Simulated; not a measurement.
A series of calculations on C₃H₈BGa

### Relaxation

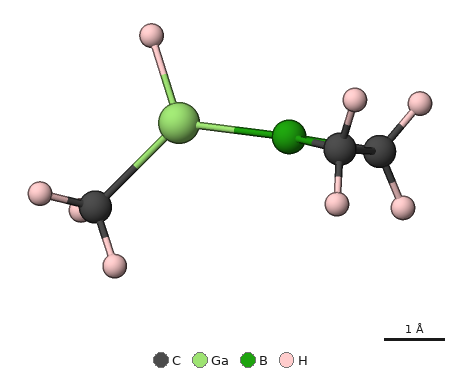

Starting structure of C₃H₈BGa. Style: ball-and-stick. Shown at a tilt.

The run was meant to prepare an end point of a later path (torsion) calculation, from a guessed geometry; whether the relaxed structure still is that end point isn't judged here.

All numbers below come from RKS B3LYP/def2-SVP.

Input file:
```yaml
crystal:
  periodic: [false, false, false]
  atoms:
    - { symbol: C, position_ang: [-2.73737, 0.35293, 0.59624] }
    - { symbol: Ga, position_ang: [-0.79052, 0.19836, 1.16924] }
    - { symbol: B, position_ang: [0.87525, -0.08013, -0.01392] }
    - { symbol: C, position_ang: [1.76467, -1.02456, -0.86115] }
    - { symbol: C, position_ang: [2.07199, 0.45933, -0.83562] }
    - { symbol: H, position_ang: [-3.17349, 1.30726, 0.91047] }
    - { symbol: H, position_ang: [-2.85273, 0.27772, -0.49097] }
    - { symbol: H, position_ang: [-3.34558, -0.43797, 1.0487] }
    - { symbol: H, position_ang: [-0.60046, 0.29291, 2.76456] }
    - { symbol: H, position_ang: [2.48539, -1.68611, -0.39746] }
    - { symbol: H, position_ang: [1.39786, -1.43947, -1.79214] }
    - { symbol: H, position_ang: [1.91442, 1.01822, -1.74994] }
    - { symbol: H, position_ang: [2.99057, 0.76151, -0.34801] }
basis:
  gaussian: { orbitals: def2-SVP }
hamiltonian:
  xc: b3lyp
relax:
  f_tol: 0.015
  max_steps: 40
```

Command:
```bash
dft run input.yaml --threads 2 --pin off --max-ram 3072MiB --backend cpu --events-out ev --progress --plain --runs-dir out
```

> Where does the relaxation end?

After 5 accepted moves (6 points after the start) the energy has fallen by 8.07 kJ/mol. Largest force component: 0.63 eV/Å at the start, 0.0083 eV/Å at the end. The line search rejected the trial step at point 4 of the run, counted from 0. The atom that moves furthest after the best rigid fit is H13 (0.18 Å). Largest moves by element: H 0.18 Å, C 0.09 Å, B 0.07 Å, Ga 0.06 Å. Near-neighbour distances that change, for instance: C1–Ga2 2.035 → 1.991 Å, Ga2–H9 1.609 → 1.586 Å, Ga2–B3 2.062 → 2.046 Å, C4–H10 1.083 → 1.097 Å. Among the angles between lasting bonds that change: C1–Ga2–B3 128.4° → 124.5°, C1–Ga2–H9 112.8° → 115.7°, B3–C5–H13 120.9° → 118.4°. The run took 58 s on 2 threads of Arm Neoverse N1, with other jobs on the host, peak memory 0.32 GiB.

Final geometry:

```xyz
13

C    -2.6652    0.3847    0.5643
Ga   -0.7912    0.1438    1.1917
B     0.8215   -0.1119   -0.0414
C     1.7898   -1.0358   -0.8397
C     2.0042    0.4650   -0.8760
H    -3.0619    1.3393    0.9496
H    -2.7694    0.3767   -0.5305
H    -3.2972   -0.4163    0.9841
H    -0.5852    0.1516    2.7638
H     2.5027   -1.6563   -0.2826
H     1.4102   -1.5342   -1.7406
H     1.7779    1.0069   -1.8028
H     2.8638    0.8865   -0.3399
```

The end point in the same view:

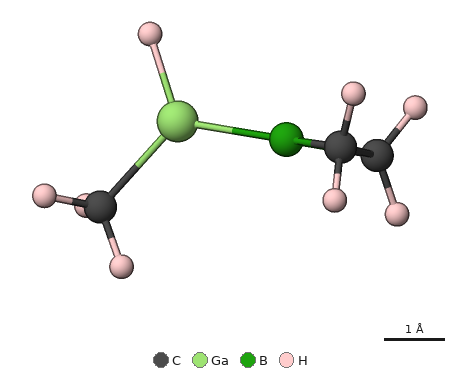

### Relaxation

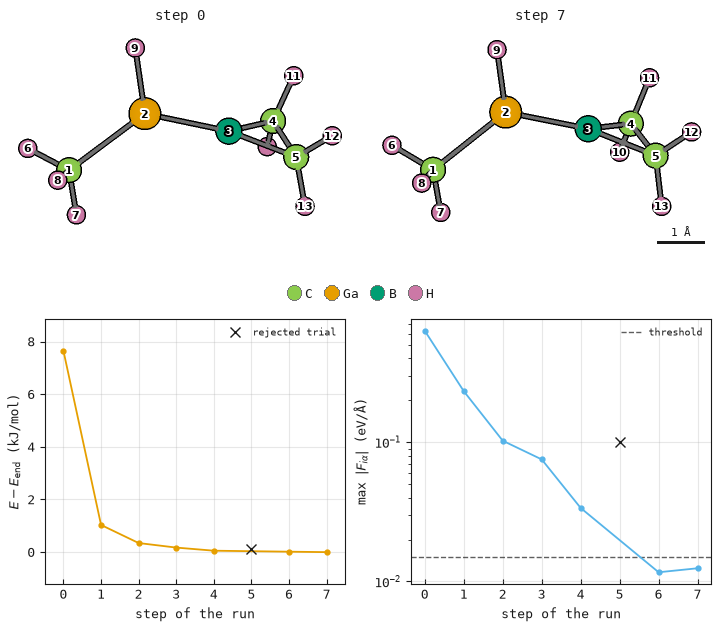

First and last geometry of a relaxation of C3H8BGa, with the history of the run. The picture is a ball-and-stick view, seen at a tilt.

The run was meant to prepare an end point of a later path (torsion) calculation, from a guessed geometry; whether the relaxed structure still is that end point isn't judged here.

The calculation used an electronic-structure code, RKS B3LYP/def2-SVP.

Input
```yaml
crystal:
  periodic: [false, false, false]
  atoms:
    - { symbol: C, position_ang: [-2.73737, 0.35293, 0.59624] }
    - { symbol: Ga, position_ang: [-0.79052, 0.19836, 1.16924] }
    - { symbol: B, position_ang: [0.87525, -0.08013, -0.01392] }
    - { symbol: C, position_ang: [2.13805, 0.50448, -0.69537] }
    - { symbol: C, position_ang: [1.88438, -0.98838, -0.759] }
    - { symbol: H, position_ang: [-3.17349, 1.30726, 0.91047] }
    - { symbol: H, position_ang: [-2.85273, 0.27772, -0.49097] }
    - { symbol: H, position_ang: [-3.34558, -0.43797, 1.0487] }
    - { symbol: H, position_ang: [-0.60046, 0.29291, 2.76456] }
    - { symbol: H, position_ang: [2.07246, 1.05651, -1.62438] }
    - { symbol: H, position_ang: [2.97968, 0.84001, -0.10163] }
    - { symbol: H, position_ang: [2.56192, -1.6342, -0.214] }
    - { symbol: H, position_ang: [1.6467, -1.40439, -1.73024] }
basis:
  gaussian: { orbitals: def2-SVP }
hamiltonian:
  xc: b3lyp
relax:
  f_tol: 0.015
  max_steps: 40
output:
  orbitals: {}
```

Launched with:
```bash
dft run input.yaml --threads 2 --pin off --max-ram 3072MiB --backend cpu --events-out ev --progress --plain --runs-dir out
```

Q: Did the run converge, and what did it change?

A: It converged. H10 moves most after the best rigid fit: 0.20 Å. Largest moves by element: H 0.20 Å, C 0.12 Å, Ga 0.08 Å, B 0.06 Å. Among the contacts that change: C1–Ga2 2.035 → 1.991 Å, Ga2–H9 1.609 → 1.586 Å, Ga2–B3 2.062 → 2.047 Å, C4–H10 1.083 → 1.097 Å. Among the angles between lasting bonds that change: C1–Ga2–B3 128.4° → 124.6°, C1–Ga2–H9 112.8° → 115.8°, B3–C5–H12 121.0° → 118.5°. After 6 accepted moves (7 points after the start) the energy has fallen by 7.64 kJ/mol. Largest force component: 0.63 eV/Å at the start, 0.012 eV/Å at the end. The line search rejected the trial step at point 5 of the run, counted from 0. Cost: 65 s on 2 threads of Arm Neoverse N1 (shared host), peak memory 0.33 GiB.

### Path

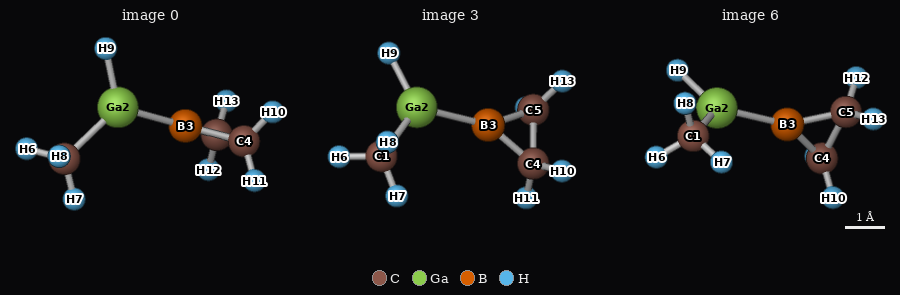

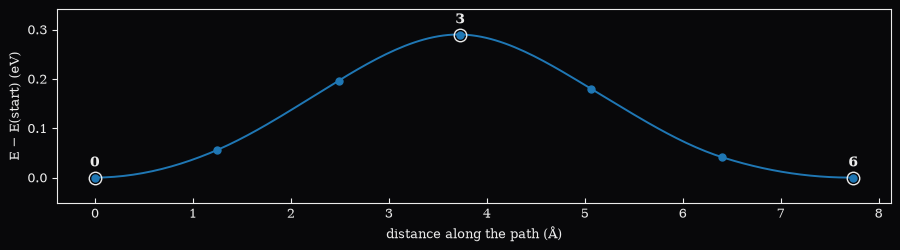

A nudged-elastic-band calculation for C3H8BGa. Images are numbered from 0 (start) to 6 (end). A ball-and-stick model, seen at a tilt.

Computed with RKS B3LYP/def2-SVP. Run with 5 movable images; climbing image; force threshold 0.05 eV/Å; iteration limit 60; starting path through a guess of the saddle point.

What happens along the path, and what is the barrier?

Answer. The barrier is about 0.290 eV in both directions, with image 3 at the top; the ends have the same energy. The motion is a rotation about the Ga2–B3 bond by about 180°. No bond forms or breaks between the ends. The band is converged. At the top, the vibrational analysis gives one imaginary mode (129i cm⁻¹), as a transition state must have.

Cost: 7.2 min on 2 threads of Arm Neoverse N1, with other jobs on the host, peak memory 0.33 GiB.
